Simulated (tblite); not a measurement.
**Geometry relaxation, with input and output: CH$_{11}$BrOSi$_{5}$ (part 1 of 2)**

- system: CH$_{11}$BrOSi$_{5}$
- method: GFN2-xTB geometry optimisation, gas phase (tblite 0.8.0)

It belongs to a series of runs on one base structure; here: CH2 inserted into a Si-Si bond.

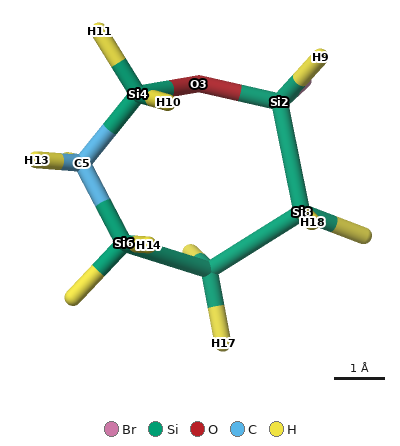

*The input geometry (stick view, seen at a tilt; atoms are numbered from 1 in the order of the input).*

Bond lengths as drawn: Br–Si 2.20 Å, C–H 1.09 to 1.10 Å, C–Si 1.83 to 1.84 Å, H–Si 1.47 to 1.50 Å, O–Si 1.64 to 1.67 Å and Si–Si 2.30 to 2.31 Å.

## Input
```
{"job": {"kind": "relax", "xc": "GFN2-xTB", "basis": "xTB"}, "charge": 0, "multiplicity": 1}
Br    -2.507800    -2.490900    -1.926200
Si    -1.681000    -1.705100    -0.039400
O     -0.025300    -1.904300    -0.098400
Si     1.355000    -1.439300     0.662400
C      2.213900    -0.050000    -0.165600
Si     1.296000     1.517500     0.146600
Si    -0.708500     1.692700    -0.978900
Si    -2.259000     0.508700     0.231400
H     -2.211100    -2.522100     1.092700
H      1.021500    -1.114200     2.080700
H      2.258000    -2.619200     0.694200
H      2.303800    -0.243300    -1.245400
H      3.229400     0.040300     0.227800
H      1.088700     1.724300     1.602200
H      2.156300     2.650700    -0.304300
H     -0.579700     1.167000    -2.349700
H     -1.117800     3.123200    -1.044000
H     -2.192200     0.902200     1.660200
H     -3.650100     0.771100    -0.253600
```

The first line tells a small driver script what to run in tblite; the rest is the geometry in Å.

Run on 1 CPU thread, shared host.

Run as:
```bash
OMP_NUM_THREADS=1 python <driver script> task.json out
```

## Output
```
step      E/eV     max force
  0    -671.01142    2.102
  1    -671.14498    0.862
  2    -671.20099    0.481
  3    -671.23293    0.524
  4    -671.28542    0.560
  5    -671.33430    0.589
  6    -671.36924    0.443
  7    -671.39110    0.321
  8    -671.40747    0.332
  9    -671.42339    0.277
 10    -671.43611    0.256
 11    -671.44295    0.169
 12    -671.44835    0.181
 13    -671.45459    0.201
 14    -671.46051    0.189
 15    -671.46460    0.134
 16    -671.46658    0.124
 17    -671.46775    0.108
 18    -671.46914    0.083
 19    -671.47075    0.091
 20    -671.47231    0.087
 21    -671.47358    0.070
 22    -671.47461    0.063
 23    -671.47558    0.077
 24    -671.47650    0.064
 25    -671.47733    0.074
 26    -671.47817    0.071
 27    -671.47911    0.075
 28    -671.48005    0.076
 29    -671.48078    0.049
 30    -671.48129    0.051
 31    -671.48178    0.058
 32    -671.48246    0.087
 33    -671.48338    0.098
 34    -671.48437    0.077
 35    -671.48517    0.069
 36    -671.48577    0.054
 37    -671.48636    0.080
 38    -671.48708    0.086
 39    -671.48786    0.063
 40    -671.48854    0.063
 41    -671.48913    0.065
 42    -671.48970    0.063
 43    -671.49023    0.054
 44    -671.49071    0.051
 45    -671.49120    0.048
 46    -671.49174    0.061
 47    -671.49232    0.059
 48    -671.49278    0.041
 49    -671.49310    0.031
 50    -671.49336    0.041
 51    -671.49365    0.045
 52    -671.49403    0.050
 53    -671.49448    0.055
 54    -671.49489    0.041
 55    -671.49518    0.034
 56    -671.49541    0.028
 57    -671.49565    0.036
 58    -671.49601    0.046
 59    -671.49652    0.053
 60    -671.49710    0.058
 61    -671.49756    0.045
 62    -671.49784    0.053
 63    -671.49810    0.035
 64    -671.49842    0.052
 65    -671.49891    0.072
 66    -671.49966    0.076
 67    -671.50041    0.061
 68    -671.50094    0.055
 69    -671.50127    0.047
 70    -671.50158    0.049
 71    -671.50207    0.073
 72    -671.50300    0.106
 73    -671.50439    0.138
 74    -671.50586    0.122
 75    -671.50716    0.126
 76    -671.50835    0.094
 77    -671.50937    0.071
 78    -671.51050    0.071
 79    -671.51178    0.090
 80    -671.51404    0.125
 81    -671.51649    0.104
 82    -671.51792    0.098
 83    -671.51796    0.090
 84    -671.51920    0.046
 85    -671.51953    0.042
 86    -671.52050    0.058
 87    -671.52153    0.072
 88    -671.52276    0.062
 89    -671.52344    0.037
 90    -671.52374    0.034
 91    -671.52392    0.030
 92    -671.52417    0.039
 93    -671.52456    0.049
 94    -671.52497    0.046
 95    -671.52527    0.036
 96    -671.52543    0.029
 97    -671.52555    0.021
 98    -671.52568    0.025
 99    -671.52587    0.040
100    -671.52611    0.048
101    -671.52639    0.048
102    -671.52663    0.032
103    -671.52680    0.025
104    -671.52691    0.026
105    -671.52704    0.029
106    -671.52724    0.036
107    -671.52754    0.038
108    -671.52790    0.035
109    -671.52817    0.030
110    -671.52832    0.022
111    -671.52842    0.025
112    -671.52851    0.023
113    -671.52861    0.019
114    -671.52869    0.022
115    -671.52878    0.029
116    -671.52887    0.034
117    -671.52897    0.029
118    -671.52905    0.021
119    -671.52909    0.019
120    -671.52912    0.013
121    -671.52915    0.012
122    -671.52917    0.010
123    -671.52919    0.012
124    -671.52920    0.011
125    -671.52922    0.009
```

## Trajectory as extended XYZ (Å, eV, eV/Å), 12 of the 126 frames kept, from step=0 to step=125
```
19
Properties=species:S:1:pos:R:3:forces:R:3 step=0 energy=-671.01142
Br   -2.5078   -2.4909   -1.9262    0.1850  -0.1540   0.0170
Si   -1.6810   -1.7051   -0.0394    0.4870  -0.1080   0.9190
O    -0.0253   -1.9043   -0.0984   -0.6860   0.3980   0.2320
Si    1.3550   -1.4393    0.6624   -0.3510  -1.8150   1.0010
C     2.2139   -0.0500   -0.1656    0.9170   0.0240  -0.9340
Si    1.2960    1.5175    0.1466   -0.2580   1.8850  -0.0150
Si   -0.7085    1.6927   -0.9789    0.0610   0.4900  -0.0130
Si   -2.2590    0.5087    0.2314   -0.4170   0.1760  -0.2190
H    -2.2111   -2.5221    1.0927    0.3340  -0.0810  -0.5980
H     1.0215   -1.1142    2.0807   -0.0620  -0.0440  -0.4630
H     2.2580   -2.6192    0.6942   -0.4310   0.1460  -0.1170
H     2.3038   -0.2433   -1.2454    0.0470   0.1110   0.3030
H     3.2294    0.0403    0.2278   -0.1400  -0.1520  -0.0790
H     1.0887    1.7243    1.6022    0.1070  -0.0890  -0.1810
H     2.1563    2.6507   -0.3043   -0.0350  -0.2360   0.2020
H    -0.5797    1.1670   -2.3497   -0.0880   0.1320  -0.0100
H    -1.1178    3.1232   -1.0440    0.1360  -0.3140  -0.1770
H    -2.1922    0.9022    1.6602   -0.1280  -0.1530  -0.1790
H    -3.6501    0.7711   -0.2536    0.3220  -0.2140   0.3100
19
Properties=species:S:1:pos:R:3:forces:R:3 step=11 energy=-671.44295
Br   -2.3675   -2.5413   -1.8562    0.0580  -0.0370  -0.0270
Si   -1.7027   -1.6872    0.0873   -0.0780   0.0610  -0.0140
O    -0.0810   -1.8110   -0.0061   -0.0790   0.0190  -0.0440
Si    1.3538   -1.5132    0.6932   -0.1050   0.0510  -0.0040
C     2.1851   -0.0452   -0.1713   -0.0290  -0.0010   0.0600
Si    1.3676    1.6490    0.1119   -0.1650   0.0270  -0.0260
Si   -0.6689    1.7889   -0.9973   -0.1410  -0.0490   0.0090
Si   -2.2703    0.5585    0.1892    0.0600  -0.1060   0.0300
H    -2.1359   -2.7223    1.0269    0.0540   0.0030  -0.0210
H     0.9877   -1.1479    2.0633    0.1080  -0.0070   0.1020
H     2.1181   -2.7563    0.6308   -0.0770   0.0280  -0.0520
H     2.2757   -0.2274   -1.2427    0.0550  -0.0500   0.0410
H     3.1947    0.0047    0.2337    0.0740  -0.0280  -0.0990
H     1.1410    1.7533    1.5643    0.0350   0.0800   0.0280
H     2.2908    2.7305   -0.2571    0.0920  -0.0380   0.0110
H    -0.6174    1.2389   -2.3697    0.0110   0.0690   0.0780
H    -1.1274    3.1801   -1.1665    0.0420  -0.0310  -0.0240
H    -2.2582    0.8701    1.6365   -0.0140   0.0460  -0.0580
H    -3.6949    0.6871   -0.1776    0.0990  -0.0390   0.0110
19
Properties=species:S:1:pos:R:3:forces:R:3 step=23 energy=-671.47558
Br   -2.3096   -2.5848   -1.8814    0.0420   0.0170   0.0520
Si   -1.7283   -1.7024    0.0822   -0.0290  -0.0080  -0.0270
O    -0.1071   -1.7380    0.0149   -0.0160  -0.0260  -0.0030
Si    1.3349   -1.4964    0.7134   -0.0110  -0.0070  -0.0040
C     2.1689   -0.0407   -0.1591    0.0230   0.0170   0.0160
Si    1.3588    1.6660    0.1107    0.0740  -0.0180   0.0080
Si   -0.6880    1.7918   -0.9817   -0.0330  -0.0140   0.0320
Si   -2.2724    0.5354    0.1976   -0.0290   0.0600  -0.0260
H    -2.1131   -2.7606    1.0135   -0.0180  -0.0090  -0.0100
H     1.0534   -1.1657    2.1139    0.0310  -0.0280   0.0070
H     2.0329   -2.7688    0.5667    0.0120   0.0010   0.0030
H     2.2493   -0.2487   -1.2280   -0.0230   0.0260   0.0390
H     3.1910   -0.0004    0.2164    0.0170   0.0170  -0.0180
H     1.1630    1.8302    1.5658    0.0130   0.0130  -0.0250
H     2.3505    2.6891   -0.2651   -0.0310  -0.0230  -0.0220
H    -0.6169    1.2680   -2.3554    0.0120  -0.0290  -0.0320
H    -1.1231    3.1843   -1.1773   -0.0160   0.0170   0.0350
H    -2.2642    0.9026    1.6298   -0.0110  -0.0220  -0.0230
H    -3.6896    0.6483   -0.1845   -0.0080   0.0160  -0.0010
19
Properties=species:S:1:pos:R:3:forces:R:3 step=34 energy=-671.48437
Br   -2.2462   -2.6011   -1.8915    0.0180   0.0140   0.0110
Si   -1.7449   -1.6957    0.0829    0.0090  -0.0090  -0.0260
O    -0.1209   -1.7127    0.0650   -0.0090   0.0070   0.0280
Si    1.3446   -1.5017    0.7254   -0.0290  -0.0520   0.0350
C     2.1717   -0.0373   -0.1419   -0.0220  -0.0550   0.0110
Si    1.3666    1.6713    0.1132    0.0620   0.0140   0.0230
Si   -0.6873    1.7861   -0.9701   -0.0360  -0.0180   0.0660
Si   -2.3034    0.5419    0.1736   -0.0220   0.0030   0.0160
H    -2.1451   -2.7622    0.9984   -0.0120   0.0070   0.0050
H     1.1145   -1.2197    2.1465    0.0140   0.0040  -0.0220
H     2.0240   -2.7798    0.5298    0.0100   0.0270  -0.0140
H     2.2227   -0.2437   -1.2115    0.0040   0.0020  -0.0310
H     3.2044   -0.0063    0.2035   -0.0050   0.0400   0.0190
H     1.1958    1.8920    1.5643    0.0240  -0.0110  -0.0490
H     2.3537    2.6708   -0.3322   -0.0310   0.0020   0.0050
H    -0.6051    1.2643   -2.3442   -0.0030   0.0170  -0.0370
H    -1.1353    3.1795   -1.1241    0.0000   0.0210  -0.0270
H    -2.2965    0.8943    1.6090   -0.0200  -0.0010  -0.0020
H    -3.7230    0.6692   -0.2037    0.0480  -0.0100  -0.0110
19
Properties=species:S:1:pos:R:3:forces:R:3 step=45 energy=-671.49120
Br   -2.1584   -2.6046   -1.9116    0.0030   0.0160   0.0180
Si   -1.7649   -1.6938    0.0855    0.0290   0.0070   0.0230
O    -0.1434   -1.6996    0.1565    0.0070  -0.0050   0.0160
Si    1.3563   -1.5186    0.7443   -0.0070  -0.0070   0.0040
C     2.1645   -0.0460   -0.1333   -0.0010  -0.0370  -0.0010
Si    1.3762    1.6729    0.1003    0.0060  -0.0250   0.0070
Si   -0.6966    1.7881   -0.9393   -0.0170   0.0140  -0.0320
Si   -2.3294    0.5442    0.1707    0.0060  -0.0440   0.0110
H    -2.2032   -2.7563    0.9896   -0.0070   0.0080  -0.0280
H     1.1904   -1.2735    2.1797    0.0140   0.0100  -0.0130
H     2.0337   -2.7858    0.4740   -0.0250   0.0290   0.0000
H     2.2132   -0.2616   -1.2023    0.0140   0.0060  -0.0030
H     3.1983   -0.0029    0.2102   -0.0090   0.0020  -0.0060
H     1.2705    1.9358    1.5447   -0.0120  -0.0090   0.0430
H     2.3343    2.6674   -0.4042    0.0360   0.0170  -0.0260
H    -0.6076    1.2996   -2.3278   -0.0180  -0.0170  -0.0020
H    -1.1405    3.1821   -1.0987   -0.0070   0.0390   0.0140
H    -2.3712    0.8833    1.6081   -0.0100   0.0080  -0.0050
H    -3.7320    0.6786   -0.2540    0.0010  -0.0110  -0.0170
19
Properties=species:S:1:pos:R:3:forces:R:3 step=57 energy=-671.49565
Br   -2.0679   -2.5798   -1.9206    0.0120   0.0230   0.0210
Si   -1.7702   -1.6887    0.1056   -0.0220  -0.0090  -0.0120
O    -0.1591   -1.6966    0.2723   -0.0130  -0.0030   0.0140
Si    1.3738   -1.5279    0.7666    0.0040   0.0110  -0.0240
C     2.1594   -0.0565   -0.1318    0.0130   0.0130  -0.0110
Si    1.3822    1.6694    0.0874    0.0030  -0.0020  -0.0080
Si   -0.7099    1.8087   -0.9168    0.0070   0.0030  -0.0090
Si   -2.3449    0.5449    0.1635   -0.0180  -0.0250   0.0050
H    -2.2679   -2.7630    0.9637    0.0230   0.0140  -0.0090
H     1.2902   -1.3004    2.2104    0.0080   0.0050  -0.0020
H     2.0187   -2.7907    0.4213    0.0160  -0.0260   0.0190
H     2.2133   -0.2736   -1.2001   -0.0160  -0.0260   0.0000
H     3.1934   -0.0042    0.2098    0.0130  -0.0050  -0.0030
H     1.3236    1.9545    1.5316   -0.0160   0.0050   0.0070
H     2.3382    2.6374   -0.4772    0.0050   0.0060   0.0150
H    -0.6478    1.3222   -2.3076    0.0000   0.0140  -0.0170
H    -1.1474    3.2099   -1.0508    0.0060  -0.0090   0.0110
H    -2.4606    0.8900    1.5933   -0.0040   0.0140   0.0160
H    -3.7271    0.6536   -0.3281   -0.0200   0.0000  -0.0120
```

Timing: the GFN2-xTB geometry optimisation behind this (19 atoms in its input) took 1.6 s of wall time on one thread of Arm Neoverse V2, with a peak memory of 0.18 GiB. The machine was shared, so the time is rough.
